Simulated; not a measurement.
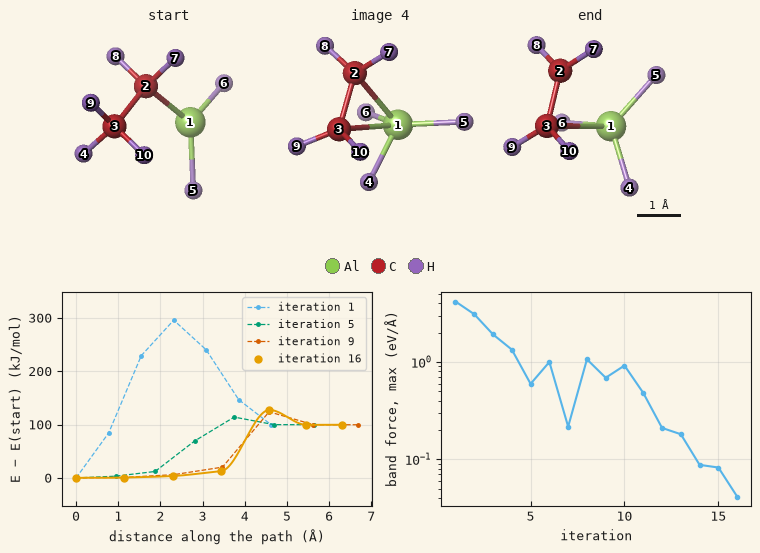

NEB run on C$_{2}$H$_{7}$Al. Images are numbered from 0 (start) to 6 (end). The plot follows the band through its iterations. A ball-and-stick model, seen from a free direction.

Theory: RKS PBE0-D4/def2-SVP.

Input
```yaml
crystal:
  periodic: [false, false, false]
  atoms:
    - {symbol: Al, position_ang: [-1.632625, 0.141388, 0.420528]}
    - {symbol: C, position_ang: [0.314637, 0.349181, 0.434364]}
    - {symbol: C, position_ang: [1.095021, -0.373428, -0.662089]}
    - {symbol: H, position_ang: [0.933365, -1.454183, -0.627241]}
    - {symbol: H, position_ang: [-2.354630, -0.736983, -0.694136]}
    - {symbol: H, position_ang: [-2.512792, 0.859155, 1.535714]}
    - {symbol: H, position_ang: [0.525504, 1.427530, 0.407260]}
    - {symbol: H, position_ang: [0.668613, 0.036356, 1.426622]}
    - {symbol: H, position_ang: [2.173371, -0.205089, -0.582300]}
    - {symbol: H, position_ang: [0.789536, -0.043926, -1.658824]}
basis:
  gaussian: {orbitals: def2-SVP}
hamiltonian: {xc: pbe0, dispersion: d4}
neb:
  images: 5
  climbing: true
  max_iterations: 40
  initial_path: idpp
  final_atoms:
    - {symbol: Al, position_ang: [-1.242001, -0.624887, 0.103276]}
    - {symbol: C, position_ang: [0.619030, 1.036437, 0.093384]}
    - {symbol: C, position_ang: [1.179660, -0.132805, -0.238386]}
    - {symbol: H, position_ang: [-0.967797, -1.744501, -0.999290]}
    - {symbol: H, position_ang: [-2.111939, 0.641908, -0.324585]}
    - {symbol: H, position_ang: [-1.147207, -1.015383, 1.644214]}
    - {symbol: H, position_ang: [0.346370, 1.768654, -0.657047]}
    - {symbol: H, position_ang: [0.453149, 1.310897, 1.130468]}
    - {symbol: H, position_ang: [1.487973, -0.847696, 0.518134]}
    - {symbol: H, position_ang: [1.382760, -0.392623, -1.270267]}
```

Run as
```bash
dft run in.yaml --threads 2 --pin off --events-out ev --progress --plain --max-ram 4352MiB
```

> Judge this run.

The run is converged, with reservations. The band converged in 16 iterations. The largest component of the band force went from 4.2 to 0.041 eV/Å. The climbing image converged on the top of the path. The largest force component is 0.29 eV/Å at the start and 0.34 eV/Å at the end; unless such forces sit on atoms held in place, that end is no minimum, and the barrier measured from it can be far off. The first iteration put the highest image at 295.8 kJ/mol. The highest point, image 4, lies 127.5 kJ/mol above the start and 27.8 kJ/mol above the end; the end is at +99.7 kJ/mol relative to the start.

The run behind this (10 atoms in its input) needed 2.5 min of wall time on 2 threads of AMD EPYC 7R13. The host was shared, and the program was a development build.
